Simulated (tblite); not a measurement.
# Geometry relaxation, with input and output: C3H5F3

System: C3H5F3 (1,2,3-trifluoropropane), SMILES FCC(F)CF.
Method: GFN2-xTB geometry optimisation, gas phase (tblite 0.8.0).

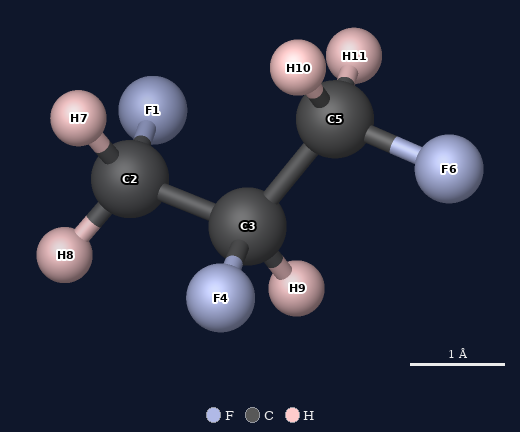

*The structure as given in the input (ball-and-stick view, seen at a tilt; atoms are numbered from 1 in the order of the input).*

Bond lengths as drawn: C–C 1.47 to 1.54 Å, C–F 1.37 to 1.39 Å and C–H 1.09 to 1.11 Å.

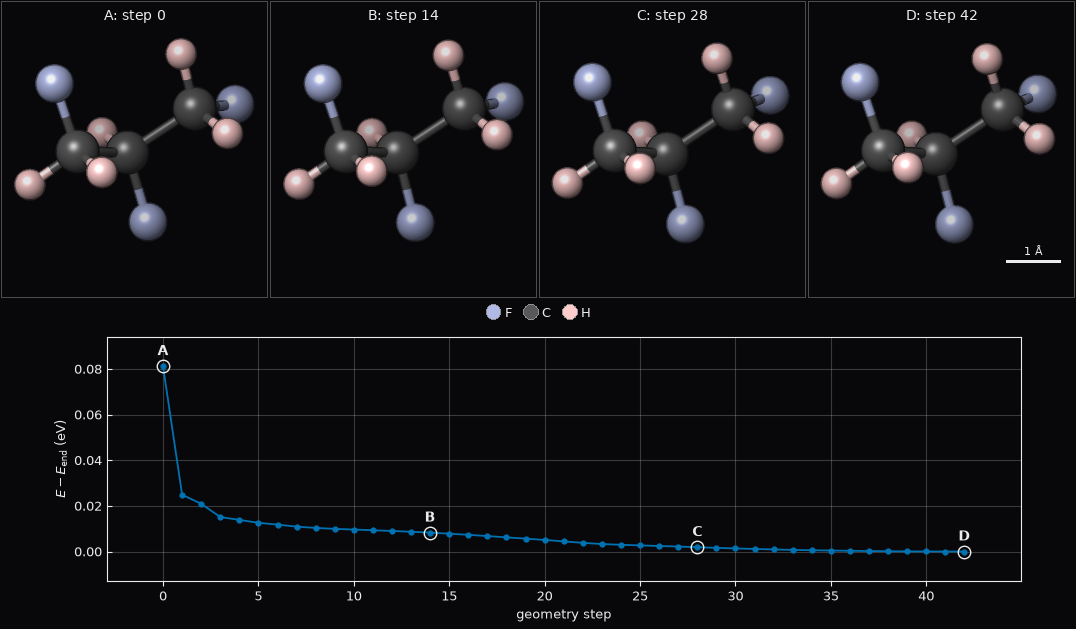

*Frames of the relaxation (ball-and-stick view, seen at a tilt) above the curves, on which the letters mark them (steps are counted from 0).*

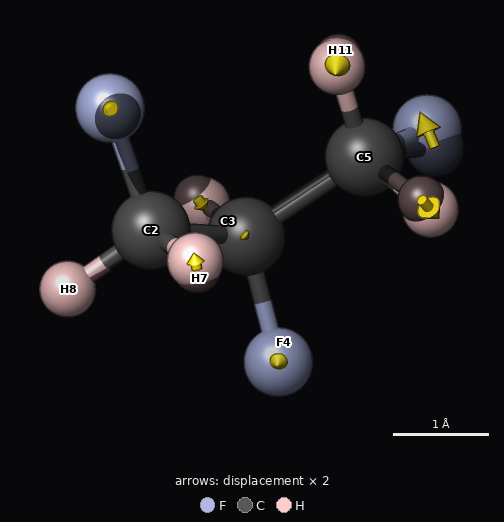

*Start (faint) and end (solid) with the displacements as yellow arrows, magnified 2 times (ball-and-stick view, seen at a tilt). The two geometries are laid on each other by the best rigid fit.*

The energy falls by 0.081 eV in 42 geometry steps. Largest force component: 1.7 eV/Å at the start, 0.007 eV/Å at the end. F6 moves most after the best rigid fit: 0.21 Å. Largest moves by element: F 0.21 Å, H 0.19 Å, C 0.04 Å. Distances before and after: C2–C3 1.473 → 1.531 Å, C5–F6 1.382 → 1.368 Å, C2–H8 1.105 → 1.094 Å, C2–H7 1.105 → 1.095 Å. Among the angles that change: H7–C2–H8 105.8° → 110.3°, C2–C3–F4 109.4° → 107.0°, C3–C2–H8 112.6° → 110.4°. (Atoms are counted from 1 in the order of the input.)

The input and output of the run follow.

**Input**
```
{"job": {"kind": "relax", "xc": "GFN2-xTB", "basis": "xTB"}, "charge": 0, "multiplicity": 1}
F      1.384700    -1.451600     0.180800
C      1.232400    -0.094500     0.333600
C      0.080600     0.398800    -0.440000
F     -0.020100     1.772400    -0.289600
C     -1.236200    -0.235000     0.031700
F     -2.249200     0.134800    -0.832100
H      1.123400     0.106500     1.414200
H      2.182300     0.383100     0.032200
H      0.216000     0.211500    -1.512900
H     -1.517300     0.106800     1.028000
H     -1.185700    -1.327300     0.002200
```

The first line tells a small driver script what to run in tblite; the rest is the geometry in Å.

Launch command:
```bash
OMP_NUM_THREADS=1 python <driver script> task.json out
```

**What the program printed**
```
step      E/eV     max force
  0    -630.25819    2.096
  1    -630.31451    0.300
  2    -630.31850    0.228
  3    -630.32430    0.141
  4    -630.32555    0.097
  5    -630.32682    0.082
  6    -630.32763    0.077
  7    -630.32851    0.071
  8    -630.32908    0.061
  9    -630.32949    0.054
 10    -630.32979    0.048
 11    -630.33009    0.049
 12    -630.33041    0.057
 13    -630.33076    0.053
 14    -630.33115    0.061
 15    -630.33160    0.070
 16    -630.33210    0.089
 17    -630.33264    0.087
 18    -630.33321    0.077
 19    -630.33376    0.078
 20    -630.33434    0.089
 21    -630.33497    0.092
 22    -630.33562    0.071
 23    -630.33613    0.062
 24    -630.33647    0.054
 25    -630.33673    0.040
 26    -630.33698    0.037
 27    -630.33724    0.042
 28    -630.33752    0.050
 29    -630.33780    0.045
 30    -630.33807    0.041
 31    -630.33829    0.040
 32    -630.33850    0.049
 33    -630.33870    0.048
 34    -630.33886    0.041
 35    -630.33899    0.040
 36    -630.33910    0.033
 37    -630.33920    0.027
 38    -630.33929    0.024
 39    -630.33935    0.031
 40    -630.33938    0.020
 41    -630.33941    0.016
 42    -630.33943    0.008
```

**Trajectory as extended XYZ (Å, eV, eV/Å), 10 of the 43 frames kept, from step=0 to step=42**
```
11
Properties=species:S:1:pos:R:3:forces:R:3 step=0 energy=-630.25819
F     1.3847   -1.4516    0.1808   -0.0700   0.2140  -0.0300
C     1.2324   -0.0945    0.3336    1.6650  -0.2310   1.2520
C     0.0806    0.3988   -0.4400   -1.4320   0.4520  -0.7070
F    -0.0201    1.7724   -0.2896    0.2030  -0.2470   0.0390
C    -1.2362   -0.2350    0.0317   -0.2620   0.0910  -0.5170
F    -2.2492    0.1348   -0.8321    0.2390  -0.1480   0.2940
H     1.1234    0.1065    1.4142   -0.1580  -0.1570  -0.1440
H     2.1823    0.3831    0.0322   -0.2250  -0.1550  -0.1700
H     0.2160    0.2115   -1.5129   -0.0780   0.0380  -0.0630
H    -1.5173    0.1068    1.0280    0.0040   0.1300   0.0630
H    -1.1857   -1.3273    0.0022    0.1150   0.0140  -0.0160
11
Properties=species:S:1:pos:R:3:forces:R:3 step=5 energy=-630.32682
F     1.3906   -1.4438    0.1858    0.0390  -0.0150   0.0370
C     1.2604   -0.0941    0.3615   -0.0360  -0.0410  -0.0260
C     0.0608    0.4028   -0.4488   -0.0210   0.0360   0.0040
F    -0.0056    1.7668   -0.2858    0.0390   0.0310   0.0150
C    -1.2478   -0.2316    0.0187    0.0070   0.0180  -0.0010
F    -2.2642    0.1229   -0.8255    0.0010  -0.0670   0.0280
H     1.1125    0.0922    1.4324    0.0260  -0.0180  -0.0740
H     2.1860    0.3778    0.0118   -0.0690  -0.0120   0.0420
H     0.2043    0.2172   -1.5213   -0.0040   0.0140   0.0130
H    -1.5157    0.1187    1.0212   -0.0120   0.0310  -0.0300
H    -1.1705   -1.3235   -0.0021    0.0300   0.0230  -0.0070
11
Properties=species:S:1:pos:R:3:forces:R:3 step=9 energy=-630.32949
F     1.3993   -1.4480    0.1931   -0.0300  -0.0310  -0.0330
C     1.2551   -0.0997    0.3592    0.0120  -0.0120  -0.0020
C     0.0581    0.4072   -0.4495    0.0050  -0.0110  -0.0110
F     0.0068    1.7719   -0.2810    0.0160  -0.0090   0.0150
C    -1.2481   -0.2278    0.0173   -0.0100   0.0020   0.0100
F    -2.2730    0.1069   -0.8226   -0.0020  -0.0160  -0.0370
H     1.1131    0.0856    1.4283   -0.0250   0.0200   0.0130
H     2.1767    0.3759    0.0127    0.0160   0.0260  -0.0030
H     0.1997    0.2228   -1.5215    0.0060   0.0240  -0.0220
H    -1.5181    0.1289    1.0154   -0.0140   0.0080   0.0290
H    -1.1588   -1.3184   -0.0033    0.0240  -0.0010   0.0410
11
Properties=species:S:1:pos:R:3:forces:R:3 step=14 energy=-630.33115
F     1.3941   -1.4543    0.1862    0.0020   0.0330  -0.0070
C     1.2537   -0.1055    0.3560   -0.0180   0.0100  -0.0100
C     0.0587    0.4078   -0.4519   -0.0180   0.0290   0.0240
F     0.0205    1.7712   -0.2716   -0.0170   0.0340   0.0080
C    -1.2488   -0.2245    0.0191    0.0100  -0.0150  -0.0020
F    -2.2745    0.0881   -0.8307    0.0530  -0.0220   0.0210
H     1.1051    0.0846    1.4246   -0.0020  -0.0310  -0.0130
H     2.1737    0.3784    0.0138    0.0130  -0.0390   0.0000
H     0.1978    0.2354   -1.5267   -0.0080  -0.0100   0.0070
H    -1.5251    0.1384    1.0156    0.0030   0.0150  -0.0580
H    -1.1443   -1.3142    0.0138   -0.0170  -0.0040   0.0290
11
Properties=species:S:1:pos:R:3:forces:R:3 step=19 energy=-630.33376
F     1.3820   -1.4558    0.1655   -0.0050  -0.0250  -0.0150
C     1.2490   -0.1090    0.3480    0.0320  -0.0080   0.0140
C     0.0581    0.4200   -0.4515    0.0240  -0.0190  -0.0050
F     0.0313    1.7820   -0.2511   -0.0710  -0.0270  -0.0190
C    -1.2419   -0.2237    0.0221   -0.0060   0.0230   0.0050
F    -2.2605    0.0448   -0.8470   -0.0330  -0.0190  -0.0520
H     1.0897    0.0691    1.4164    0.0460  -0.0160   0.0170
H     2.1762    0.3662    0.0152    0.0090   0.0060   0.0100
H     0.1892    0.2564   -1.5291   -0.0030   0.0200   0.0220
H    -1.5381    0.1672    0.9992   -0.0060   0.0460   0.0390
H    -1.1242   -1.3118    0.0604    0.0120   0.0190  -0.0160
11
Properties=species:S:1:pos:R:3:forces:R:3 step=23 energy=-630.33613
F     1.3729   -1.4610    0.1460    0.0000   0.0350  -0.0080
C     1.2520   -0.1137    0.3452   -0.0240   0.0060  -0.0050
C     0.0587    0.4270   -0.4479   -0.0260  -0.0200   0.0140
F     0.0158    1.7876   -0.2416    0.0200  -0.0310   0.0090
C    -1.2408   -0.2196    0.0254   -0.0150   0.0000  -0.0070
F    -2.2510    0.0091   -0.8681    0.0230   0.0010   0.0340
H     1.0937    0.0512    1.4164    0.0510  -0.0130   0.0000
H     2.1842    0.3566    0.0183   -0.0180   0.0070   0.0030
H     0.1836    0.2730   -1.5265    0.0250  -0.0040  -0.0060
H    -1.5480    0.2002    0.9899   -0.0300  -0.0140  -0.0520
H    -1.1104   -1.3053    0.0908   -0.0070   0.0340   0.0190
11
Properties=species:S:1:pos:R:3:forces:R:3 step=28 energy=-630.33752
F     1.3643   -1.4624    0.1218    0.0180  -0.0080  -0.0080
C     1.2496   -0.1183    0.3403    0.0270  -0.0030   0.0080
C     0.0563    0.4329   -0.4445    0.0250   0.0000   0.0130
F     0.0178    1.7906   -0.2235    0.0080   0.0060  -0.0030
C    -1.2414   -0.2161    0.0270    0.0080   0.0120   0.0030
F    -2.2410   -0.0315   -0.8851   -0.0260  -0.0040  -0.0420
H     1.1047    0.0311    1.4155   -0.0050  -0.0020  -0.0030
H     2.1832    0.3520    0.0188   -0.0070   0.0180  -0.0290
H     0.1839    0.2899   -1.5256    0.0000  -0.0100   0.0340
H    -1.5717    0.2318    0.9686   -0.0220   0.0080   0.0270
H    -1.0948   -1.2948    0.1347   -0.0260  -0.0180  -0.0010
11
Properties=species:S:1:pos:R:3:forces:R:3 step=33 energy=-630.33870
F     1.3725   -1.4609    0.1126    0.0250   0.0020   0.0030
C     1.2553   -0.1186    0.3417   -0.0110  -0.0030  -0.0080
C     0.0566    0.4312   -0.4356   -0.0210  -0.0040   0.0030
F     0.0191    1.7900   -0.2209    0.0070  -0.0040   0.0110
C    -1.2475   -0.2139    0.0278   -0.0200  -0.0070   0.0110
F    -2.2396   -0.0352   -0.8974    0.0470   0.0040   0.0110
H     1.1208    0.0237    1.4188   -0.0040   0.0010   0.0010
H     2.1804    0.3606    0.0082    0.0060  -0.0010   0.0040
H     0.1899    0.2835   -1.5142   -0.0230  -0.0060  -0.0180
H    -1.5897    0.2388    0.9644    0.0000  -0.0010  -0.0170
H    -1.1068   -1.2938    0.1427   -0.0060   0.0200  -0.0010
11
Properties=species:S:1:pos:R:3:forces:R:3 step=37 energy=-630.33920
F     1.3762   -1.4621    0.0961    0.0090  -0.0080   0.0020
C     1.2558   -0.1224    0.3373    0.0150  -0.0050   0.0040
C     0.0545    0.4340   -0.4304    0.0210  -0.0060  -0.0070
F     0.0242    1.7918   -0.2064   -0.0090  -0.0090   0.0040
C    -1.2498   -0.2109    0.0317    0.0210   0.0080  -0.0080
F    -2.2250   -0.0617   -0.9142   -0.0210   0.0130  -0.0100
H     1.1239    0.0101    1.4162    0.0010   0.0010  -0.0020
H     2.1800    0.3596    0.0050   -0.0020   0.0100   0.0100
H     0.1827    0.2921   -1.5110   -0.0240   0.0000  -0.0020
H    -1.6089    0.2610    0.9515   -0.0100   0.0040   0.0010
H    -1.1027   -1.2861    0.1723   -0.0020  -0.0080   0.0090
11
Properties=species:S:1:pos:R:3:forces:R:3 step=42 energy=-630.33943
F     1.3835   -1.4625    0.0979    0.0050   0.0020  -0.0020
C     1.2584   -0.1229    0.3375   -0.0030   0.0010  -0.0020
C     0.0554    0.4311   -0.4299   -0.0060  -0.0010  -0.0020
F     0.0244    1.7889   -0.2060    0.0020   0.0000   0.0010
C    -1.2505   -0.2105    0.0314   -0.0070  -0.0040   0.0020
F    -2.2251   -0.0554   -0.9155    0.0000   0.0020   0.0020
H     1.1257    0.0105    1.4161    0.0000  -0.0020   0.0000
H     2.1802    0.3637    0.0053    0.0030   0.0010   0.0050
H     0.1776    0.2889   -1.5109    0.0050   0.0000  -0.0060
H    -1.6113    0.2602    0.9513    0.0040   0.0050  -0.0020
H    -1.1076   -1.2865    0.1708   -0.0030  -0.0040   0.0030
```

**Results in brief**

| quantity | value |
| --- | --- |
| outcome | converged |
| total energy | −630.3394 eV |
| hardware | 1 CPU thread, shared host |
| wall time | 0.69 s |
| peak memory | 0.19 GiB |

Hardware: one thread of Arm Neoverse N1. The machine was shared with other jobs.
